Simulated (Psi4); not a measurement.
SiH₂O₂F: single-point calculation

- system: SiH₂O₂F, multiplicity 2, SMILES O[Si](O)F
- method: HF/cc-pVTZ, UHF (Psi4 1.11)

The geometry comes from this level: PBE0-D4/def2-TZVP.

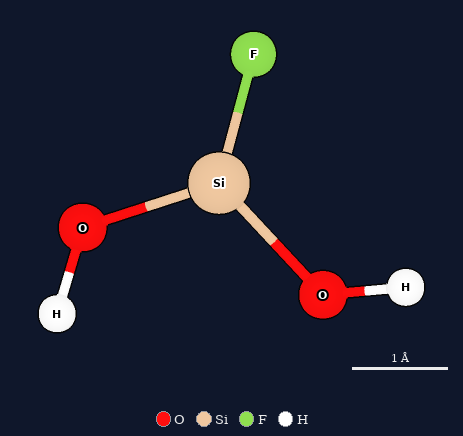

Fig. 1: The structure (ball-and-stick view, seen at a tilt). Bond lengths as drawn: F–Si 1.59 Å, H–O 0.96 Å and O–Si 1.63 to 1.64 Å.

The input (input.dat)
```
memory 1600 mb

molecule {
  0 2
  O     -0.887300     1.032000    -0.626300
  Si     0.382900     0.026200    -0.446500
  O      0.346300    -0.560700     1.083400
  F      0.159400    -1.133900    -1.516300
  H     -1.051600     1.658800     0.081100
  H      1.092300    -1.086600     1.378500
  units angstrom
  symmetry c1
}

set globals {
  basis cc-pVTZ
  reference uhf
  puream true
  scf_type df
  d_convergence 1e-05
  e_convergence 1e-05
  maxiter 100
}

energy('hf')
print_variables()
```

Launched with:
```bash
psi4 -n 1 input.dat output.dat
```

The program's output
```
Psi4 1.11 release

   => Loading Basis Set <=

    Name: CC-PVTZ
    Role: ORBITAL
    Keyword: BASIS

         ---------------------------------------------------------
                                   SCF
                              UHF Reference
                        1 Threads,   1525 MiB Core
         ---------------------------------------------------------

  ==> Geometry <==

    Molecular point group: c1
    Full point group: C1

    Geometry (in Angstrom), charge = 0, multiplicity = 2:

       Center              X                  Y                   Z               Mass
    ------------   -----------------  -----------------  -----------------  -----------------
         O           -0.950629576071     1.188755820101    -0.224764377859    15.994914619570
         SI           0.319570423929     0.182955820101    -0.044964377859    27.976926534650
         O            0.282970423929    -0.403944179899     1.484935622141    15.994914619570
         F            0.096070423929    -0.977144179899    -1.114764377859    18.998403162730
         H           -1.114929576071     1.815555820101     0.482635622141     1.007825032230
         H            1.028970423929    -0.929844179899     1.780035622141     1.007825032230

  Running in c1 symmetry.

  Rotational constants: A =      0.24984  B =      0.23666  C =      0.13297 [cm^-1]
  Rotational constants: A =   7489.92186  B =   7094.76714  C =   3986.38604 [MHz]
  Nuclear repulsion =  177.531812318365184

  Charge       = 0
  Multiplicity = 2
  Electrons    = 41
  Nalpha       = 21
  Nbeta        = 20

  ==> Algorithm <==

  SCF Algorithm Type is DF.
  DIIS enabled.
  MOM disabled.
  Fractional occupation disabled.
  Guess Type is SAD.
  Energy threshold   = 1.00e-05
  Density threshold  = 1.00e-05
  Integral threshold = 1.00e-12

  ==> Primary Basis <==

  Basis Set: CC-PVTZ
    Blend: CC-PVTZ
    Number of shells: 54
    Number of basis functions: 152
    Number of Cartesian functions: 174
    Spherical Harmonics?: true
    Max angular momentum: 3

   => Loading Basis Set <=

    Name: (CC-PVTZ AUX)
    Role: JKFIT
    Keyword: DF_BASIS_SCF

  ==> Integral Setup <==

  DFHelper Memory: AOs need 0.077 GiB; user supplied 1.118 GiB.
  SCF_SUBTYPE=INCORE selected. In-core MEM_DF algorithm will be used.
  Using in-core AOs.

  ==> MemDFJK: Density-Fitted J/K Matrices <==

    J tasked:                   Yes
    K tasked:                   Yes
    wK tasked:                   No
    Memory [MiB]:              1144
    Algorithm:                 Core
    Schwarz Cutoff:           1E-12
    Mask sparsity (%):       1.6880
    Fitting Condition:        1E-10

   => Auxiliary Basis Set <=

  Basis Set: (CC-PVTZ AUX)
    Blend: CC-PVTZ-JKFIT
    Number of shells: 132
    Number of basis functions: 418
    Number of Cartesian functions: 503
    Spherical Harmonics?: true
    Max angular momentum: 4

  Minimum eigenvalue in the overlap matrix is 1.9529164540E-03.
  Reciprocal condition number of the overlap matrix is 3.8187160241E-04.
    Using symmetric orthogonalization.

  ==> Pre-Iterations <==

  SCF Guess: Superposition of Atomic Densities via on-the-fly atomic UHF (no occupation information).

   -------------------------
    Irrep   Nso     Nmo
   -------------------------
     A        152     152
   -------------------------
    Total     152     152
   -------------------------

  ==> Iterations <==

                           Total Energy        Delta E     RMS |[F,P]|

   @DF-UHF iter SAD:  -538.38414168307247   -5.38384e+02   0.00000e+00
   @DF-UHF iter   1:  -539.33971372639996   -9.55572e-01   4.38729e-03 DIIS/ADIIS
   @DF-UHF iter   2:  -539.44954395697914   -1.09830e-01   2.87562e-03 DIIS/ADIIS
   @DF-UHF iter   3:  -539.50741223410444   -5.78683e-02   2.58585e-04 DIIS/ADIIS
   @DF-UHF iter   4:  -539.50898915927712   -1.57693e-03   6.99627e-05 DIIS
   @DF-UHF iter   5:  -539.50911805258306   -1.28893e-04   2.72933e-05 DIIS
   @DF-UHF iter   6:  -539.50913568039732   -1.76278e-05   1.12987e-05 DIIS
   @DF-UHF iter   7:  -539.50913895323049   -3.27283e-06   3.78478e-06 DIIS
  Energy and wave function converged.

  ==> Post-Iterations <==

   @Spin Contamination Metric:   3.231340986E-03
   @S^2 Expected:                7.500000000E-01
   @S^2 Observed:                7.532313410E-01
   @S   Expected:                5.000000000E-01
   @S   Observed:                5.000000000E-01

    Orbital Energies [Eh]
    ---------------------

    Alpha Occupied:

       1A    -68.855042     2A    -26.286166     3A    -20.579971
       4A    -20.574101     5A     -6.194746     6A     -4.305320
       7A     -4.299040     8A     -4.298397     9A     -1.592541
      10A     -1.378696    11A     -1.355524    12A     -0.799225
      13A     -0.731538    14A     -0.713239    15A     -0.670298
      16A     -0.653405    17A     -0.606917    18A     -0.583263
      19A     -0.546720    20A     -0.540863    21A     -0.363827

    Alpha Virtual:

      22A      0.138176    23A      0.146941    24A      0.183066
      25A      0.210173    26A      0.257663    27A      0.322820
      28A      0.395899    29A      0.404134    30A      0.426726
      31A      0.473273    32A      0.498417    33A      0.522458
      34A      0.563898    35A      0.613326    36A      0.680521
      37A      0.692192    38A      0.765219    39A      0.797149
      40A      0.809469    41A      0.823866    42A      0.849744
      43A      0.913171    44A      0.940524    45A      0.953594
      46A      1.021469    47A      1.056935    48A      1.073640
      49A      1.107018    50A      1.116288    51A      1.190258
      52A      1.232626    53A      1.253763    54A      1.266815
      55A      1.285637    56A      1.319545    57A      1.338435
      58A      1.358970    59A      1.396194    60A      1.455800
      61A      1.527940    62A      1.547944    63A      1.563453
      64A      1.671117    65A      1.717801    66A      1.770613
      67A      1.930818    68A      2.056552    69A      2.074571
      70A      2.126549    71A      2.202336    72A      2.211982
      73A      2.264334    74A      2.350862    75A      2.374547
      76A      2.426825    77A      2.492994    78A      2.545298
      79A      2.576273    80A      2.618434    81A      2.795845
      82A      2.837010    83A      2.944160    84A      2.954953
      85A      3.069281    86A      3.115302    87A      3.149272
      88A      3.522814    89A      3.532038    90A      3.544412
      91A      3.566226    92A      3.805519    93A      3.858301
      94A      3.879852    95A      4.078899    96A      4.094829
      97A      4.097341    98A      4.116369    99A      4.168328
     100A      4.184807   101A      4.399119   102A      4.401560
     103A      4.515042   104A      4.540849   105A      4.767017
     106A      4.879399   107A      4.971783   108A      5.059394
     109A      5.222699   110A      5.248070   111A      5.332202
     112A      5.456125   113A      5.603562   114A      5.631808
     115A      5.644271   116A      5.700831   117A      5.798125
     118A      5.876449   119A      5.896099   120A      5.918168
     121A      5.961020   122A      6.911698   123A      6.924221
     124A      6.993870   125A      7.016307   126A      7.024355
     127A      7.039650   128A      7.055382   129A      7.064828
     130A      7.107559   131A      7.130604   132A      7.152698
     133A      7.179058   134A      7.394437   135A      7.403438
     136A      7.410129   137A      7.420526   138A      7.441271
     139A      7.453535   140A      7.461971   141A      7.529094
     142A      7.559900   143A      7.713228   144A      7.792940
     145A      8.946313   146A      8.971886   147A      9.216620
     148A      9.262223   149A      9.360421   150A     11.646790
     151A     11.782497   152A     11.795114

    Beta Occupied:

       1A    -68.848984     2A    -26.282532     3A    -20.575216
       4A    -20.569851     5A     -6.184505     6A     -4.295293
       7A     -4.294766     8A     -4.286692     9A     -1.581722
      10A     -1.365115    11A     -1.342347    12A     -0.783973
      13A     -0.724658    14A     -0.698232    15A     -0.655590
      16A     -0.647403    17A     -0.576953    18A     -0.567283
      19A     -0.538707    20A     -0.525811

    Beta Virtual:

      21A      0.061570    22A      0.152401    23A      0.158729
      24A      0.214476    25A      0.236898    26A      0.269771
      27A      0.379899    28A      0.423174    29A      0.425262
      30A      0.436316    31A      0.484858    32A      0.511613
      33A      0.545143    34A      0.581610    35A      0.629150
      36A      0.691015    37A      0.703982    38A      0.770101
      39A      0.800809    40A      0.814739    41A      0.832437
      42A      0.855863    43A      0.924837    44A      0.948915
      45A      0.958648    46A      1.028057    47A      1.060964
      48A      1.080537    49A      1.115125    50A      1.120262
      51A      1.215694    52A      1.245494    53A      1.273239
      54A      1.278247    55A      1.294539    56A      1.331961
      57A      1.363806    58A      1.367635    59A      1.422375
      60A      1.463786    61A      1.533591    62A      1.551850
      63A      1.568784    64A      1.677185    65A      1.726003
      66A      1.780924    67A      1.938729    68A      2.062298
      69A      2.079408    70A      2.137005    71A      2.206611
      72A      2.218952    73A      2.272430    74A      2.356757
      75A      2.380888    76A      2.437080    77A      2.501726
      78A      2.550357    79A      2.592044    80A      2.624359
      81A      2.801203    82A      2.843049    83A      2.949702
      84A      2.960815    85A      3.072045    86A      3.118029
      87A      3.153359    88A      3.524025    89A      3.532420
      90A      3.545224    91A      3.567015    92A      3.809694
      93A      3.859315    94A      3.881733    95A      4.081047
      96A      4.095536    97A      4.099632    98A      4.118214
      99A      4.169597   100A      4.185585   101A      4.400581
     102A      4.403569   103A      4.518105   104A      4.543838
     105A      4.772113   106A      4.882217   107A      4.974624
     108A      5.064333   109A      5.227876   110A      5.249861
     111A      5.337693   112A      5.459661   113A      5.608350
     114A      5.636269   115A      5.648814   116A      5.705308
     117A      5.803880   118A      5.879704   119A      5.899589
     120A      5.921975   121A      5.965065   122A      6.916713
     123A      6.929075   124A      6.997338   125A      7.019369
     126A      7.028718   127A      7.044296   128A      7.059956
     129A      7.070659   130A      7.111516   131A      7.134714
     132A      7.156718   133A      7.183703   134A      7.397043
     135A      7.404687   136A      7.411587   137A      7.423227
     138A      7.444502   139A      7.456657   140A      7.464885
     141A      7.533148   142A      7.563527   143A      7.717132
     144A      7.796011   145A      8.949715   146A      8.975537
     147A      9.222695   148A      9.266177   149A      9.367008
     150A     11.649954   151A     11.786091   152A     11.798348

    Final Occupation by Irrep:
              A
    DOCC [    20 ]
    SOCC [     1 ]
    NA   [    21 ]
    NB   [    20 ]

  @DF-UHF Final Energy:  -539.50913895323049

   => Energetics <=

    Nuclear Repulsion Energy =            177.5318123183651835
    One-Electron Energy =               -1102.8062691435131910
    Two-Electron Energy =                 385.7653178719175457
    Total Energy =                       -539.5091389532304902

  UHF NO Occupations:
  HONO-2 :   19  A 1.9996589
  HONO-1 :   20  A 1.9989955
  HONO-0 :   21  A 1.0000000
  LUNO+0 :   22  A 0.0010045
  LUNO+1 :   23  A 0.0003411
  LUNO+2 :   24  A 0.0001580
  LUNO+3 :   25  A 0.0000321

Computation Completed

Properties will be evaluated at   0.000000,   0.000000,   0.000000 [a0]

Properties computed using the SCF density matrix

 Multipole Moments:

 ------------------------------------------------------------------------------------
     Multipole            Electronic (a.u.)      Nuclear  (a.u.)        Total (a.u.)
 ------------------------------------------------------------------------------------

 L = 1.  Multiply by 2.5417464519 to convert [e a0] to [Debye]
 Dipole X            :          0.8231013           -0.1674536            0.6556477
 Dipole Y            :         -1.3838899            1.7598804            0.3759905
 Dipole Z            :         -2.3674473            3.1778778            0.8104305
 Magnitude           :                                                    1.1081699

 ------------------------------------------------------------------------------------

	total time  =          3 seconds =       0.05 minutes

  Variable Map:
  ----------------------------------------------------------------------------
  "CURRENT ENERGY"           =>    -539.509138953230
  "CURRENT REFERENCE ENERGY" =>    -539.509138953230
  "DD SOLVATION ENERGY"      =>       0.000000000000
  "HF KINETIC ENERGY"        =>     539.244747746246
  "HF POTENTIAL ENERGY"      =>   -1078.753886699476
  "HF TOTAL ENERGY"          =>    -539.509138953230
  "HF VIRIAL RATIO"          =>       2.000490299086
  "NUCLEAR REPULSION ENERGY" =>     177.531812318365
  "ONE-ELECTRON ENERGY"      =>   -1102.806269143513
  "PCM POLARIZATION ENERGY"  =>       0.000000000000
  "PE ENERGY"                =>       0.000000000000
  "SCF ITERATION ENERGY"     =>    -539.509138953230
  "SCF ITERATIONS"           =>       7.000000000000
  "SCF TOTAL ENERGY"         =>    -539.509138953230
  "TWO-ELECTRON ENERGY"      =>     385.765317871918

  Array Variable Map:
  ----------------------------------------------------------------------------
  "CURRENT DIPOLE"           =>       0.655647747209 ... 0.810430539009 1 by 3
  "SCF DIPOLE"               =>       0.655647747209 ... 0.810430539009 1 by 3
  "SCF TOTAL ENERGIES"       =>    -538.384141683072 ... -539.509138953230 1 by 8

    Psi4 run time: 0:00:02.98
```

Key numbers

- outcome: converged
- total energy: −539.509139 hartree
- basis functions: 152
- ⟨S²⟩: 0.753
- dipole moment: 2.82 D
- hardware: 1 thread of AMD EPYC (Zen 3), 24 GiB of memory available, shared host
- wall time: 4.5 s
- peak memory: 0.36 GiB
